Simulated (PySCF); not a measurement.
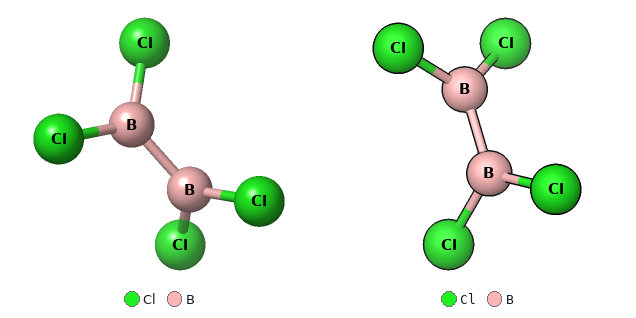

The same structure drawn twice, from different directions.

Computed geometry: PBE0-D3(BJ)/def2-TZVP optimisation. No frequency run is at hand to confirm it as a minimum.

Question: What is the molecular formula?

Answer: B₂Cl₄, 6 atoms: 2 boron and 4 chlorine.

Question: What is its SMILES?

Answer: ClB(Cl)B(Cl)Cl

Question: How many bonds of each kind are drawn?

Answer: 4 B–Cl, 1 B–B.

Time and hardware: the PBE0-D3(BJ)/def2-TZVP geometry optimisation behind this (6 atoms in its input) took 81 s of wall time on one thread of AMD EPYC 7R13, with a peak memory of 0.86 GiB. The host was shared, so the time is rough.
